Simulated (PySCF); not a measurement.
C$_{4}$H$_{6}$F$_{2}$O$_{3}$ (SMILES O=C(O)CCOC(F)F)

```xyz
15

O     2.4572    0.8397    0.5593
C     2.1039    0.1563   -0.3617
O     2.9380   -0.2748   -1.3107
C     0.6941   -0.3212   -0.6085
C    -0.2409    0.1158    0.5095
O    -1.5574   -0.3066    0.1604
C    -2.5086    0.0400    1.0461
F    -3.7062   -0.2010    0.5013
F    -2.4482   -0.7188    2.1762
H     3.8420    0.0354   -1.1401
H     0.6964   -1.4080   -0.6995
H     0.3492    0.0818   -1.5623
H    -0.2163    1.2077    0.6213
H     0.0620   -0.3374    1.4604
H    -2.4696    1.0991    1.3746
```

Geometry: GFN2-xTB.

Level of theory: PBE0/pcSseg-1, SCF density, gas phase, non-relativistic (PySCF 2.14.0).

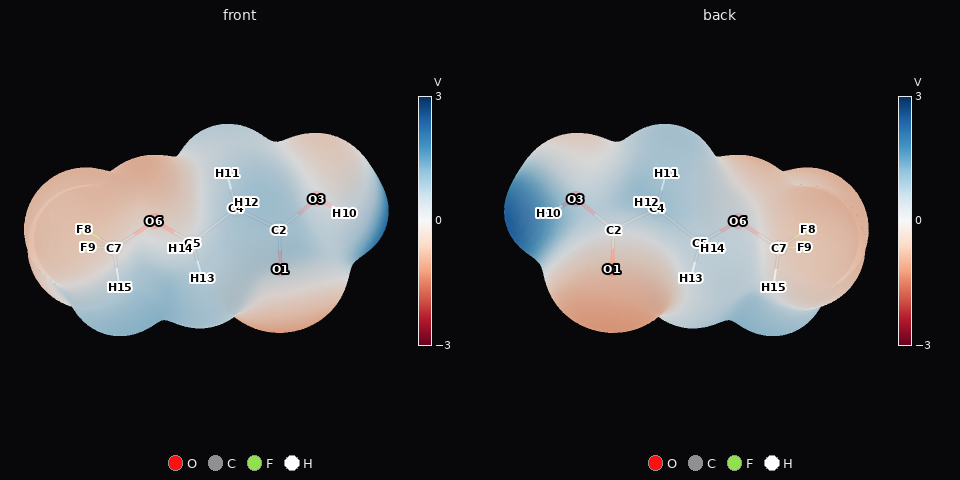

Figure 1. The molecular electrostatic potential painted on the density surface at 0.001 e/bohr³, seen from the front and from behind; the colour scale runs from red (negative) to blue (positive).

**Describe the electrostatic potential map.**

The most negative region (about −1.2 V) lies over O1, the most positive (about +2.4 V) over H10. O1 is a likely acceptor of a hydrogen bond.

**What dipole moment does the calculation give?**

Its dipole moment is 2.83 D.

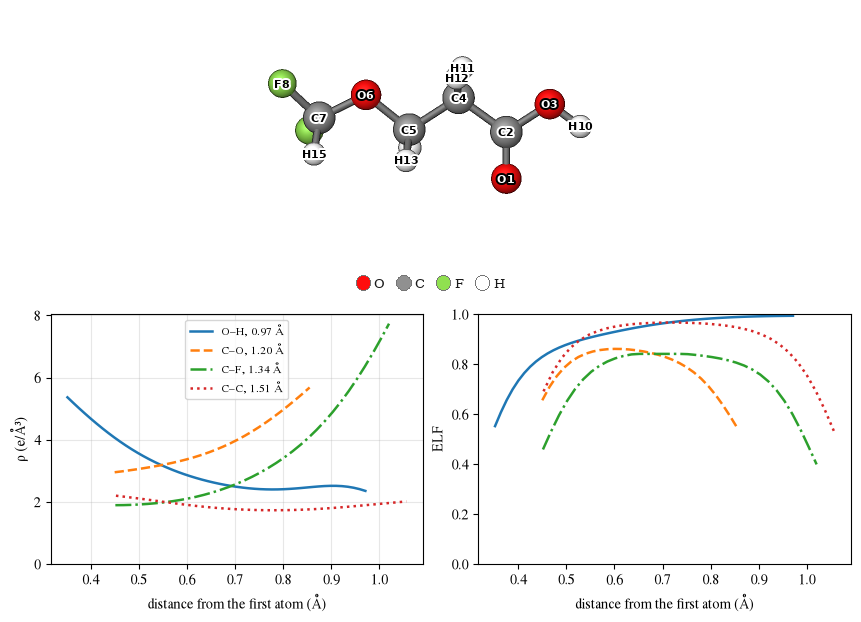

Figure 2. Electron density and ELF along straight lines between neighbouring atoms. The curves leave out the atomic cores. The structure is drawn too.

**Compare the contacts.**

O–H (0.97 Å): ρ at the midpoint is about 3.7 e/Å³; the ELF climbs to about 1 towards the hydrogen, as it does in any bond to H: a covalent bond by its length.
C–O (1.20 Å): ρ is about 3.4 e/Å³ halfway; the ELF peaks at about 0.85 between the atoms (a short, multiple covalent bond).
C–F (1.34 Å): ρ at the midpoint is about 2.4 e/Å³; the ELF peaks at about 0.85 between the atoms, as expected for a shared but strongly polarised pair.
C–C (1.51 Å): ρ at the midpoint is about 1.7 e/Å³; the ELF peaks at about 0.95 between the atoms: a shared electron pair.

Run time: the PBE0/pcSseg-1 NMR shielding run behind this (15 atoms in its input) needed 81 s on one thread of Intel Xeon at 2.5 GHz, with a peak memory of 0.78 GiB. The host was shared with other jobs, which can slow a run.
